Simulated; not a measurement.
A series of calculations on C3H6Si

### Relaxation

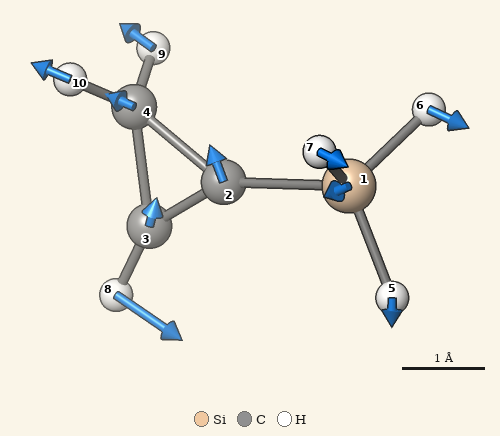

A relaxation of C$_{3}$H$_{6}$Si. The starting structure is drawn; blue arrows show the displacements, magnified 20 times. The two geometries are superimposed by the best rigid fit.

A ball-and-stick model, seen at a tilt.

The run was meant to prepare an end point of a later path (torsion) calculation, from a guessed geometry; whether the relaxed structure still is that end point isn't judged here.

The calculation used an electronic-structure code, RKS BHLYP-D4/def2-SVP. Set-up: no spin polarisation; force threshold 0.015 eV/Å; at most 40 steps.

> Describe the change and its energy.

The energy falls by 3.12 kJ/mol in 5 geometry steps. The largest force component goes from 1.6 to 0.0092 eV/Å. The largest move after the best rigid fit is that of H8, 0.054 Å. Largest moves by element: H 0.054 Å, C 0.025 Å, Si 0.022 Å. Among the contacts that change: C3–H8 1.062 → 1.080 Å, Si1–H5 1.464 → 1.480 Å, Si1–H6 1.465 → 1.481 Å, C2–C3 1.306 → 1.294 Å. Bond angles that change, for instance: C2–C3–H8 150.6° → 148.0°.

### Relaxation

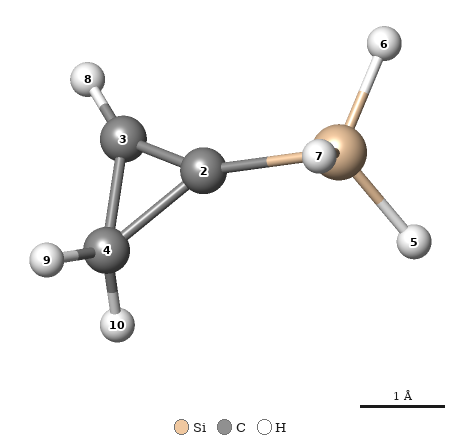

C3H6Si, before the relaxation. The picture is a ball-and-stick view, seen at a tilt.

The run was meant to prepare an end point of a later path (torsion) calculation, from a guessed geometry; whether the relaxed structure still is that end point isn't judged here.

Level of theory: RKS BHLYP-D4/def2-SVP.

The input:
```yaml
crystal:
  periodic: [false, false, false]
  atoms:
    - { symbol: Si, position_ang: [-1.00164, 0.99853, -0.93522] }
    - { symbol: C, position_ang: [0.00251, -0.24344, 0.00668] }
    - { symbol: C, position_ang: [0.44633, -0.80205, 1.1004] }
    - { symbol: C, position_ang: [0.96161, -1.40901, -0.15583] }
    - { symbol: H, position_ang: [-1.96119, 0.28622, -1.78012] }
    - { symbol: H, position_ang: [-1.69644, 1.85335, 0.03088] }
    - { symbol: H, position_ang: [-0.09042, 1.80377, -1.75264] }
    - { symbol: H, position_ang: [0.48207, -0.86108, 2.16052] }
    - { symbol: H, position_ang: [1.98387, -1.21778, -0.46601] }
    - { symbol: H, position_ang: [0.58209, -2.37062, -0.48538] }
basis:
  gaussian: { orbitals: def2-SVP }
hamiltonian:
  xc: { name: BHLYP }
  dispersion: d4
relax:
  f_tol: 0.015
  max_steps: 40
```

Run as
```bash
dft run input.yaml --threads 1 --pin off --max-ram 2048MiB --backend cpu --events-out ev --progress --plain --runs-dir out
```

Question: Predict the outcome.

Answer: H8 moves most after the best rigid fit: 0.043 Å. By element the largest moves are H 0.043 Å, Si 0.027 Å, C 0.020 Å. Among the contacts that change: Si1–H5 1.464 → 1.481 Å, C3–H8 1.062 → 1.080 Å, Si1–H6 1.465 → 1.480 Å, C2–C3 1.306 → 1.294 Å. Among the angles between lasting bonds that change: C2–C3–H8 150.6° → 148.2°, C2–Si1–H6 108.2° → 110.5°. After 4 accepted moves (5 points after the start) the energy has fallen by 3.27 kJ/mol. The largest force component goes from 1.6 to 0.01 eV/Å. The line search rejected the trial step at point 4 of the run, counted from 0.

Final geometry:

```xyz
10

Si   -0.9919    0.9930   -0.9105
C     0.0152   -0.2550   -0.0032
C     0.4503   -0.8056    1.0840
C     0.9731   -1.4232   -0.1528
H    -1.9678    0.2977   -1.7816
H    -1.7144    1.8670    0.0412
H    -0.1020    1.8174   -1.7608
H     0.4541   -0.8285    2.1638
H     2.0025   -1.2345   -0.4683
H     0.5897   -2.3903   -0.4885
```

### Path

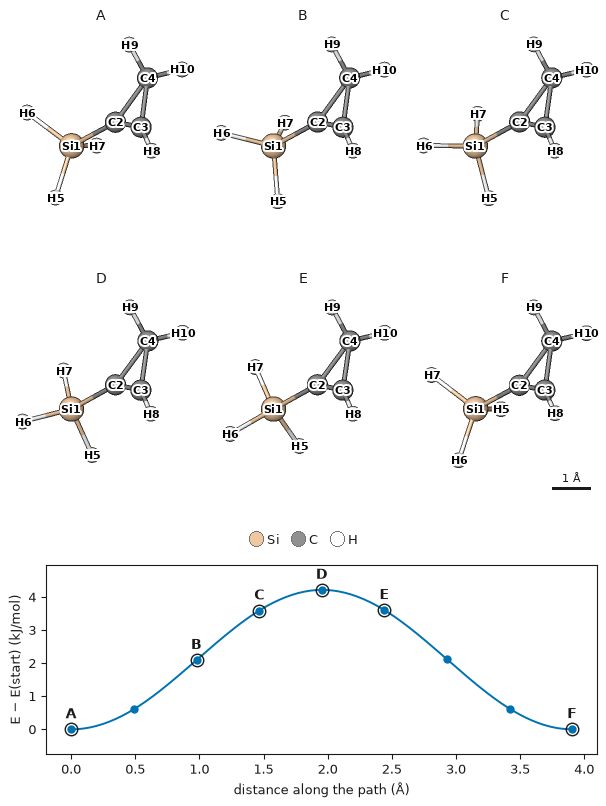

NEB run on C3H6Si. Images are numbered from 0 (start) to 8 (end). Frames A to F are images 0, 2, 3, 4, 5, 8. A ball-and-stick model, seen from a free direction.

Method: RKS BHLYP-D4/def2-SVP. Run with 7 movable images; climbing image; force threshold 0.03 eV/Å; iteration limit 45; starting path by image-dependent pair potential.

Q: Describe the mechanism and the energy profile.

A: The barrier is about 4.22 kJ/mol in both directions, with image 4 at the top; the ends have the same energy. The motion is a rotation about the Si1–C2 bond by about 120°. No bond forms or breaks between the ends. The band converged in 5 iterations, with a climbing image at the top.

Cost: 2.4 min on 1 thread of Arm Neoverse V1, on a shared host, peak memory 0.17 GiB.
